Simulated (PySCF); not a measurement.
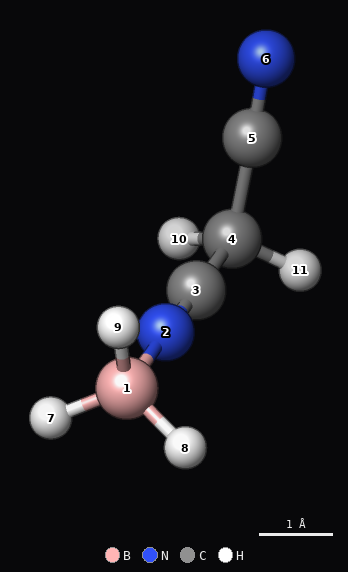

This is the input geometry for a relaxation of C$_{3}$H$_{5}$BN$_{2}$. A ball-and-stick model, seen from a free direction.

The start comes from GFN2-xTB. Its atoms were then displaced at random by about 0.01 Å.

Level of theory: PySCF 2.14.0, density-fitted response routines, PBE0-D3(BJ)/def2-SVP geometry optimisation, gas phase.

```xyz
11

B     2.3365   -0.0484    0.1544
N     0.8656   -0.1588    0.0374
C    -0.2909   -0.2819   -0.0469
C    -1.6711   -0.4026   -0.1444
C    -2.2853    0.8476   -0.5834
N    -2.7412    1.8481   -0.9153
H     2.5897   -0.3162    1.2751
H     2.7878   -0.7731   -0.6546
H     2.5473    1.1230   -0.0820
H    -2.1292   -0.6776    0.8447
H    -1.9709   -1.1859   -0.8607
```

What does the optimiser find from here?

Answer. The energy falls by 0.203 eV in 6 geometry steps. N6 moves most after the best rigid fit: 0.19 Å. By element the largest moves are N 0.19 Å, H 0.12 Å, C 0.10 Å, B 0.05 Å. Among the contacts that change: C3–C4 1.389 → 1.457 Å, B1–N2 1.480 → 1.525 Å, B1–H7 1.180 → 1.223 Å, C4–H10 1.124 → 1.104 Å. Among the angles between lasting bonds that change: C3–C4–H11 112.2° → 108.9°, C3–C4–H10 111.4° → 108.9°, N2–B1–H9 103.3° → 105.6°. The run took 47 s on 1 thread of Arm Neoverse N1, with other jobs on the host.

The structure at the end:

```xyz
11

B     2.3896   -0.0486    0.1664
N     0.8723   -0.1418    0.0419
C    -0.2712   -0.2214   -0.0499
C    -1.7179   -0.3633   -0.1540
C    -2.3847    0.8620   -0.5907
N    -2.9313    1.8196   -0.9347
H     2.6430   -0.3727    1.3181
H     2.8340   -0.8296   -0.6632
H     2.6685    1.1165   -0.0751
H    -2.1178   -0.6688    0.8283
H    -1.9465   -1.1779   -0.8627
```

The end point in the same view:

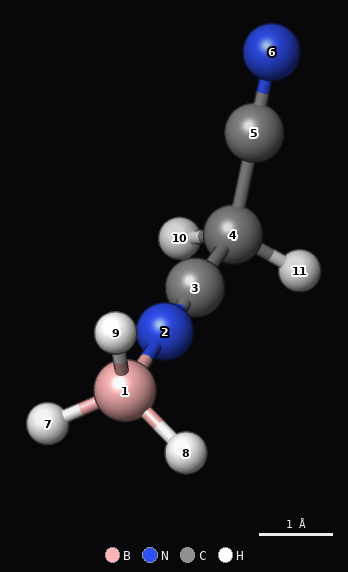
